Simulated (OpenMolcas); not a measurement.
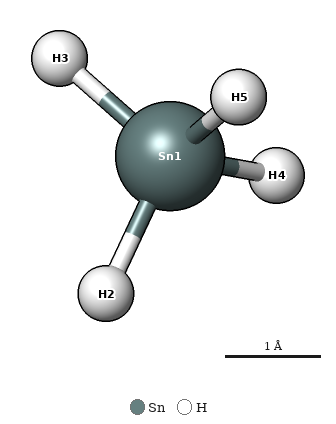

Fig. 1: The input geometry (ball-and-stick view, seen at a tilt; atoms are numbered from 1 in the order of the input). Sticks mark near contacts. Bond lengths as drawn: H–Sn 1.64 Å.

**Excited-state calculation of SnH₄ (part 1 of 2)**

- system: SnH₄
- method: CASSCF/ANO-RCC-VDZ, DKH2 (OpenMolcas 26.06)

The geometry comes from this level: GFN2-xTB.

The input
```
>>> EXPORT MOLCAS_PRINT=2

&GATEWAY
  COORD
  5
  angstrom
  Sn      -0.000070       0.000000      -0.000210
  H        0.791560      -0.820710       1.176480
  H       -1.503540       0.387910       0.523460
  H       -0.111570      -0.937060      -1.339770
  H        0.823620       1.369850      -0.359960
  BASIS
  ANO-RCC-VDZ
  GROUP
  NoSym

&SEWARD

&RASSCF
  FILEORB
  $CurrDir/step1.UnaOrb
  SPIN
  1
  NACTEL
  2 0 0
  INACTIVE
  26
  RAS2
  2
  CIROOT
  2 2 1
  ORBLISTING
  Nothing
  ORBAPPEAR
  Compact
```

Command:
```bash
export MOLCAS_MEM=1860
pymolcas step2.input > step2.log
```

What the program printed
```
--- Start Module: gateway ---

                                              &GATEWAY

                       available to each process: 1.9 GB of memory, 1 thread

++    Symmetry information:
      ---------------------

                    Character Table for C1

                             E
                    a        1  x, y, xy, Rz, z, xz, Ry, yz, Rx, I
--

++    Basis set information:
      ----------------------

      Basis set label: SN.ANO-RCC...6S5P2D.

      Electronic valence basis set:
      ------------------
      Associated Effective Charge  50.000000 au
      Associated Actual Charge     50.000000 au
      Nuclear Model: Point charge

      Shell  nPrim  nBasis  Cartesian Spherical Contaminant
         s      22       6        X
         p      19       5        X
         d      13       2                 X

      Basis set label: H.ANO-RCC...2S.

      Electronic valence basis set:
      ------------------
      Associated Effective Charge   1.000000 au
      Associated Actual Charge      1.000000 au
      Nuclear Model: Point charge

      Shell  nPrim  nBasis  Cartesian Spherical Contaminant
         s       8       2        X
--

++    Molecular structure info:
      -------------------------

                    ************************************************
                    **** Cartesian Coordinates / bohr, angstrom ****
                    ************************************************

     Center  Label                x              y              z                     x              y              z
        1      SN1             -0.000132       0.000000      -0.000397             -0.000070       0.000000      -0.000210
        2      H2               1.495832      -1.550917       2.223225              0.791560      -0.820710       1.176480
        3      H3              -2.841279       0.733044       0.989196             -1.503540       0.387910       0.523460
        4      H4              -0.210837      -1.770787      -2.531798             -0.111570      -0.937060      -1.339770
        5      H5               1.556416       2.588641      -0.680226              0.823620       1.369850      -0.359960

                    ***************************************
                    *    InterNuclear Distances / bohr    *
                    ***************************************

               1 SN1           2 H2            3 H3            4 H4            5 H5
    1 SN1      0.000000
    2 H2       3.096409        0.000000
    3 H3       3.096572        5.054684        0.000000
    4 H4       3.096462        5.056808        5.058240        0.000000
    5 H5       3.096139        5.056643        5.056672        5.055306        0.000000

                    *******************************************
                    *    InterNuclear Distances / angstrom    *
                    *******************************************

               1 SN1           2 H2            3 H3            4 H4            5 H5
    1 SN1      0.000000
    2 H2       1.638549        0.000000
    3 H3       1.638636        2.674824        0.000000
    4 H4       1.638577        2.675948        2.676705        0.000000
    5 H5       1.638406        2.675860        2.675876        2.675153        0.000000
--

            Nuclear Potential Energy             65.77785175 au

--- Stop Module: gateway /rc=_RC_ALL_IS_WELL_ ---

--- Start Module: seward ---

                                              &SEWARD

                       available to each process: 1.9 GB of memory, 1 thread

               SEWARD will generate:
                  Multipole Moment integrals up to order  2
                  Kinetic Energy integrals
                  Nuclear Attraction integrals (point charge)
                  One-Electron Hamiltonian integrals
                  Velocity integrals
                  Relativistic Douglas-Kroll-Hess integrals:
                    - Parametrization         : EXP
                    - DKH order of Hamiltonian: 2
                    - DKH order of Properties : 0
                         - multipole moment operators
                         - electric potential operators
                         - contact operators
                  Orbital angular momentum around ( -0.0001  -0.0000  -0.0004 )
                  Velocity quadrupole around ( -0.0001  -0.0000  -0.0004 )
                  Atomic mean-field integrals
                  Two-Electron Repulsion integrals

                   Integrals are discarded if absolute value <: 1.00E-14
                   Integral cutoff threshold is set to       <: 1.00E-16

            Nuclear Potential Energy             65.77785175 au

      Basis set specifications :
      Symmetry species         a
      Basis functions           39

--- Stop Module: seward /rc=_RC_ALL_IS_WELL_ ---
--- Module seward spent 4 seconds ---

--- Start Module: rasscf ---

                                              &RASSCF

                       available to each process: 1.9 GB of memory, 1 thread

      Header of the ONEINT file:
      --------------------------

      OrdInt status: non-squared

      Cartesian coordinates in angstrom:
      -----------------------------------------------------
      No.  Label        X            Y            Z
      -----------------------------------------------------
       1   SN1       -0.00007000   0.00000000  -0.00021000
       2   H2         0.79156000  -0.82071000   1.17648000
       3   H3        -1.50354000   0.38791000   0.52346000
       4   H4        -0.11157000  -0.93706000  -1.33977000
       5   H5         0.82362000   1.36985000  -0.35996000
      -----------------------------------------------------
      Nuclear repulsion energy =   65.77785175

++    Wave function specifications:
      -----------------------------

      Number of closed shell electrons          52
      Number of electrons in active shells       2
      Max number of holes in RAS1 space          0
      Max nr of electrons in RAS3 space          0
      Number of inactive orbitals               26
      Number of active orbitals                  2
      Number of secondary orbitals              11
      Spin quantum number                      0.0
      State symmetry                             1
--

++    Orbital specifications:
      -----------------------

      Symmetry species                           1
                                                 a
      Frozen orbitals                            0
      Inactive orbitals                         26
      Active orbitals                            2
      RAS1 orbitals                              0
      RAS2 orbitals                              2
      RAS3 orbitals                              0
      Secondary orbitals                        11
      Deleted orbitals                           0
      Number of basis functions                 39
--

++    CI expansion specifications:
      ----------------------------

      Number of CSFs                             3
      Number of spin combinations                3
      Number of determinants                     4
      Number of root(s) required                 2
      Root chosen for geometry opt.              2
      CI roots used                              1     2
      weights                                0.500 0.500
      highest root included in the CI            2
      max. size of the explicit Hamiltonian      3
--

++    Optimization specifications:
      ----------------------------

      RASSCF algorithm: Conventional
      Maximum number of macro iterations       200
      Maximum number of SX iterations          100
      Threshold for RASSCF energy            1.000E-08
      Threshold for max MO rotation          1.000E-01
      Threshold for max BLB element          1.000E-04
      Level shift parameter                  5.000E-01
      Make Quasi-Newton update
--

      The MO-coefficients are taken from the file:
      step1.UnaOrb
      Title:UHF natural orbitals

      Total molecular charge    0.00

      ************************************************************************************************************************
      *                                            Wave function control section                                             *
      ************************************************************************************************************************

                                         RASSCF iterations: Energy and convergence statistics
                                         ----------------------------------------------------
```

Cost: the OpenMolcas run behind this (5 atoms in its input) took 8.4 s (wall time) on one thread of Intel Xeon Platinum 8375C (Ice Lake). The host was shared with other jobs.
